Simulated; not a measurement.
# H4O3SSi (SMILES O[Si](O)(O)S): what the fields show

Input

```
crystal:
  periodic: [false, false, false]
  atoms:
    - {symbol: O, position_ang: [0.468873, -0.081267, 0.898831]}
    - {symbol: O, position_ang: [-0.541826, -2.078707, -0.784175]}
    - {symbol: O, position_ang: [-2.112908, -0.528556, 0.643428]}
    - {symbol: S, position_ang: [-0.319518, -2.742093, 2.164100]}
    - {symbol: Si, position_ang: [-0.643817, -1.276399, 0.651546]}
    - {symbol: H, position_ang: [1.369500, -0.371738, 1.071781]}
    - {symbol: H, position_ang: [-1.039820, -1.670822, -1.500823]}
    - {symbol: H, position_ang: [-2.239079, 0.169112, 1.293212]}
    - {symbol: H, position_ang: [-0.863356, -3.730567, 1.422468]}
basis:
  gaussian:
    orbitals: def2-TZVPD
hamiltonian:
  xc: pbe0
output: {forces: true, orbitals: {seedname: orbitals}}
```

Run with:

```sh
dft run input.yaml --threads 2 --pin off --max-ram 4350MiB --events-out events.jsonl --progress --plain --runs-dir runs
```

Geometry: PBE0-D3(BJ)/def2-SVP.

Computed with isolated molecule in a Gaussian basis; Kohn-Sham density functional theory, functional PBE0.

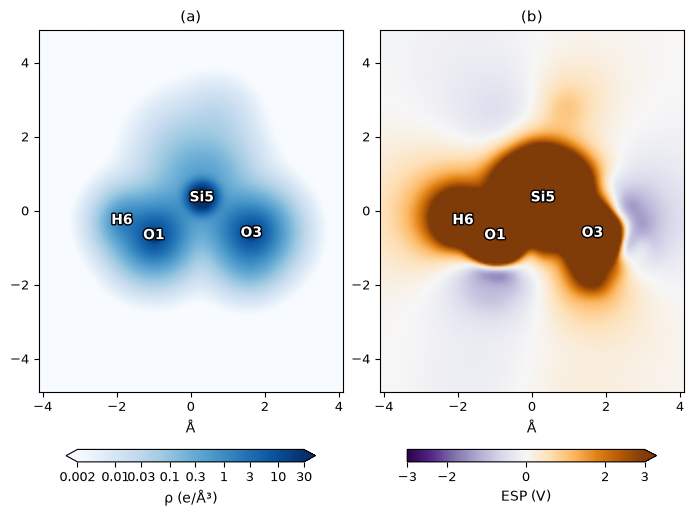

Figure 1. (a) total electron density; (b) molecular electrostatic potential on the plane of atoms O1, Si5 and O3.

Q: Describe what can be read from this map.

A:
- Atoms in the plane: O, Si and H.
- Si–O (1.65 Å): ρ is about 1.2 e/Å³ halfway.
- O–H (0.96 Å): ρ at the midpoint is about 3.8 e/Å³.
- In this plane, outside the dense part of the molecule, the potential is most negative (−1.5 V) near O1.

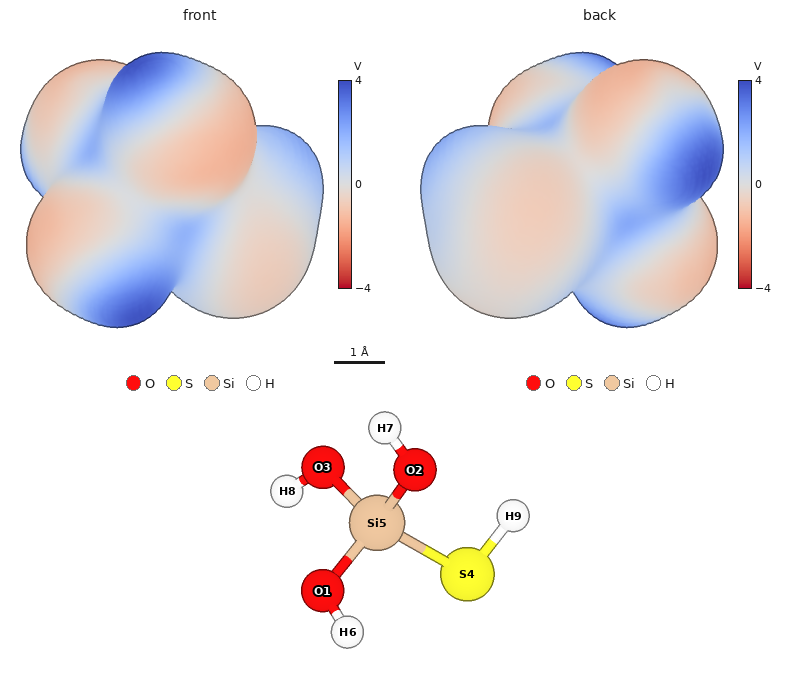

Figure 2. The electrostatic potential painted on the density surface at 0.004 e/bohr³, seen from the front and from behind; the colour scale runs from red (negative) to blue (positive). The bare structure is drawn below in the same view.

Q: Where is the surface potential most negative and most positive?

A: The most negative region (about −1.3 V) lies over O2 and O3, the most positive (about +3.7 V) over H6, H7 and H8.

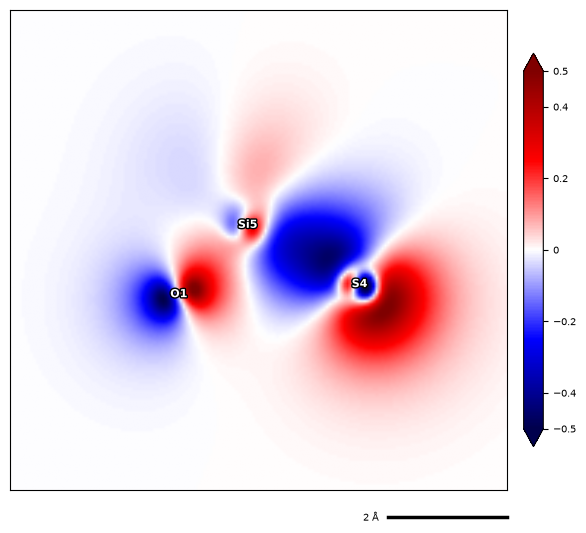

Figure 3. The HOMO−1 on the plane of atoms O1, Si5 and S4 (values in Å⁻³ᐟ²; the overall sign is arbitrary).

Q: Describe this orbital and give its energy.

A: It lies mainly on S4 (about 50 %), O2 (about 15 %), Si5 (about 10 %), O3 (about 10 %) and O1 (about 10 %); largely a combination of lone pairs on S4, O2, O3 and O1. Its energy is −9.14 eV.

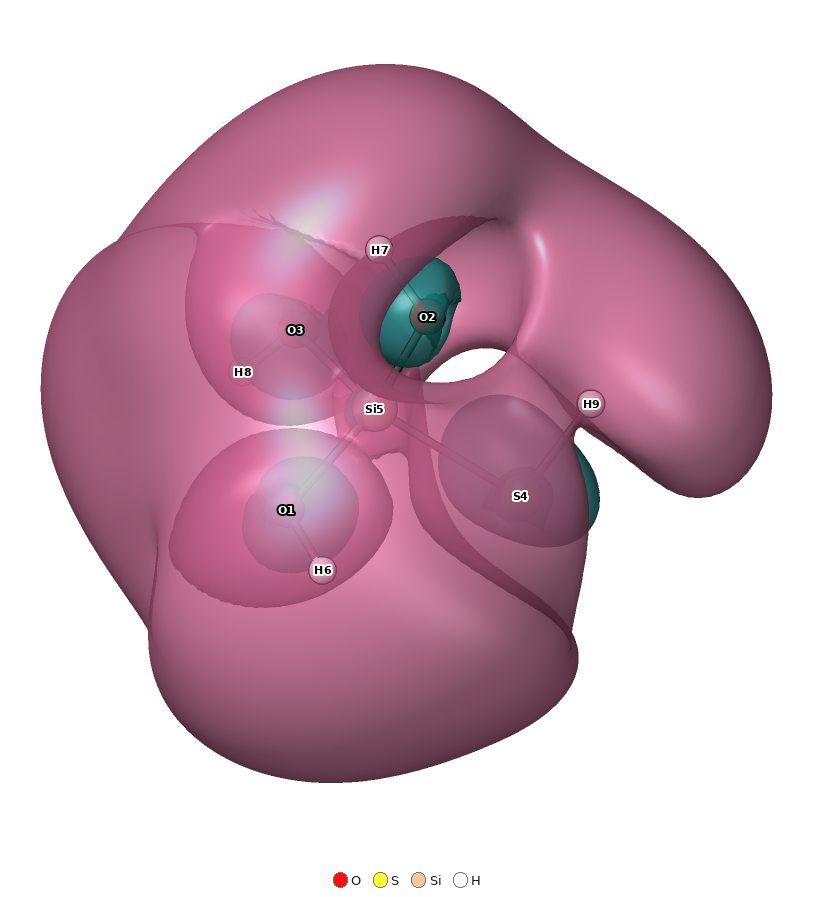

Figure 4. The LUMO at ±0.04 Å⁻³ᐟ² (teal and pink are the two phases), seen across its widest extent.

Q: Where does this orbital lie, and at what energy?

A: By Hirshfeld shares it lies mainly on Si5 (about 20 %), H6 (about 15 %), S4 (about 15 %), H8 (about 15 %), H7 (about 10 %) and H9 (about 10 %). Its energy is −0.48 eV.

Time and hardware: the run behind this (9 atoms in its input) took 9.6 s of wall time on 2 threads of Intel Xeon at 2.7 GHz. The host was shared, so the time is rough. The program was a development build.
